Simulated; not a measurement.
**CH4AlFO···H2: density, localisation and related maps**

```yaml
atoms:
  - { symbol: Al, position_ang: [-0.3554, -0.5281, 0.0978] }
  - { symbol: H, position_ang: [1.3549, 0.3580, 1.5426] }
  - { symbol: C, position_ang: [0.1193, 0.7028, -1.3264] }
  - { symbol: O, position_ang: [-1.6740, -0.1688, 1.1372] }
  - { symbol: H, position_ang: [1.5569, -0.3754, 1.4058] }
  - { symbol: F, position_ang: [0.3699, -2.0517, 0.2249] }
  - { symbol: H, position_ang: [-0.1367, 1.7486, -1.0584] }
  - { symbol: H, position_ang: [1.2006, 0.6559, -1.5692] }
  - { symbol: H, position_ang: [-0.4372, 0.4557, -2.2555] }
  - { symbol: H, position_ang: [-1.9983, -0.7967, 1.8014] }
```

Level of theory: UKS PBE/def2-SVP.

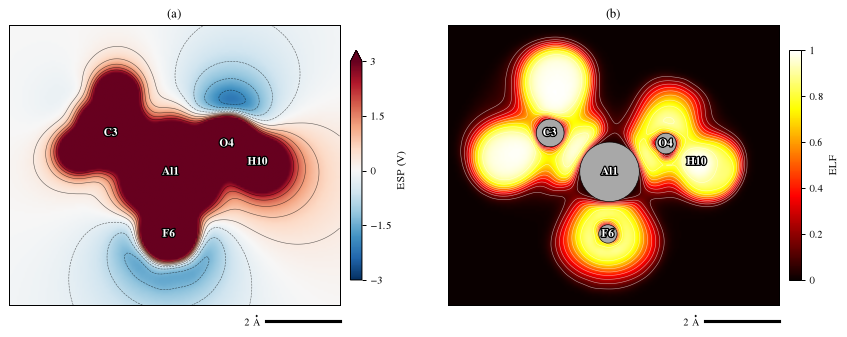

Figure 1. (a) molecular electrostatic potential; (b) ELF on the plane of atoms Al1, O4 and H10. Grey discs cover the atomic cores in the ELF map.

Question: Read the bonding off the picture.

Answer:
- The section cuts through Al, C, O, F and H sites.
- Al–F (1.69 Å): the ELF peaks at about 0.85 in the valence shell of F, 0.6 Å from its nucleus, and is about 0.25 at the midpoint.
- Al–O (1.72 Å): the ELF peaks at about 0.90 in the valence shell of O, 0.6 Å from its nucleus, and is about 0.45 at the midpoint.
- C–Al (1.94 Å): the ELF peaks at about 0.95 between the atoms: a shared but strongly polarised pair.
- O–H (0.97 Å): the ELF climbs to about 1 towards the hydrogen, as it does in any bond to H: a covalent bond by its length.
- The ELF also peaks beside F6 and O4, away from the bonds: lone-pair regions.
- Outside the dense part of the complex the potential is most negative (−2.2 V) near O4.

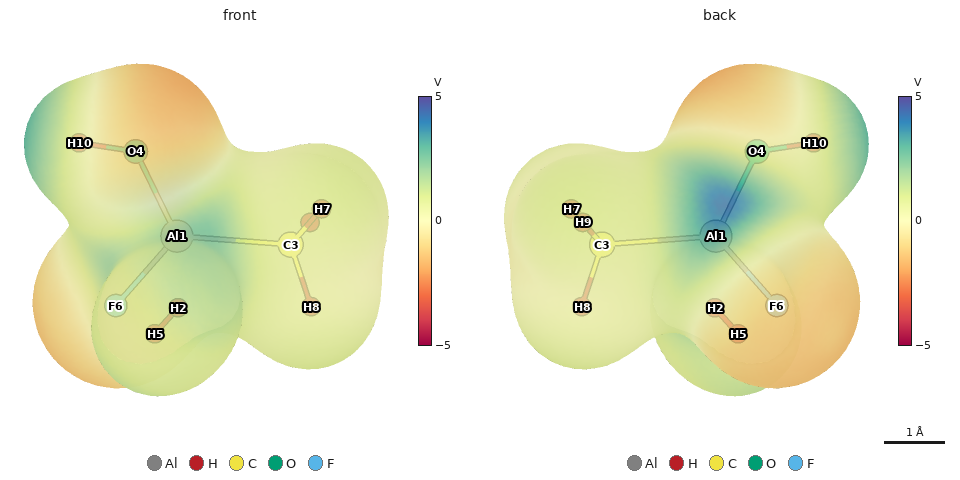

Figure 2. The electrostatic potential painted on the density surface at 0.004 e/bohr³, seen from the front and from behind; red is negative and blue positive.

Question: Describe the electrostatic potential map.

Answer: The most negative region (about −1.8 V) lies over O4, the most positive (about +4.0 V) over Al1. O4 is a likely acceptor of a hydrogen bond.

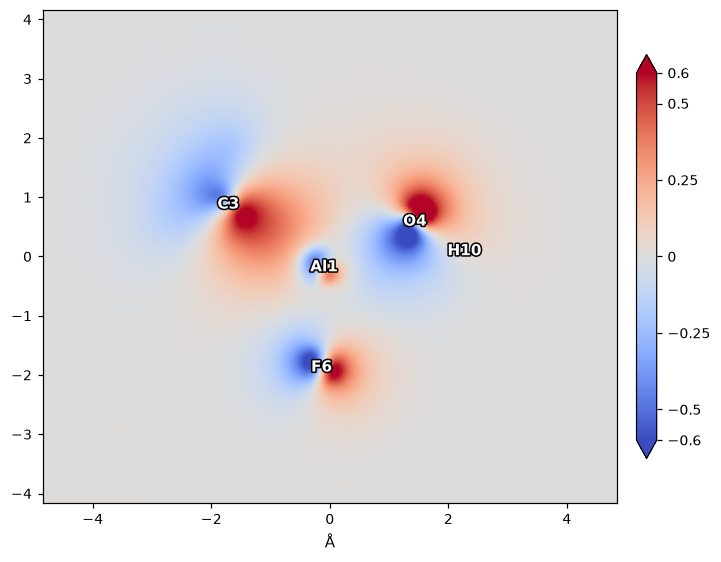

Figure 3. The HOMO−1 on the plane of atoms Al1, O4 and H10 (values in Å⁻³ᐟ²; the overall sign is arbitrary).

Question: Where does this orbital lie, and at what energy?

Answer: Its weight (Hirshfeld) is mainly on O4 (about 30 %), C3 (about 30 %), Al1 (about 15 %) and F6 (about 10 %). Its energy is −7.22 eV.

The PBE/def2-SVP relaxation behind this (10 atoms in its input) took 57 s of wall time on 2 threads of Intel Xeon Platinum 8488C (Sapphire Rapids), with a peak memory of 0.21 GiB. The command was `dft run input.yaml --threads 2 --pin off --max-ram 3072MiB --backend cpu --events-out ev --progress --plain --runs-dir out`. The host was shared, and the program was a development build.
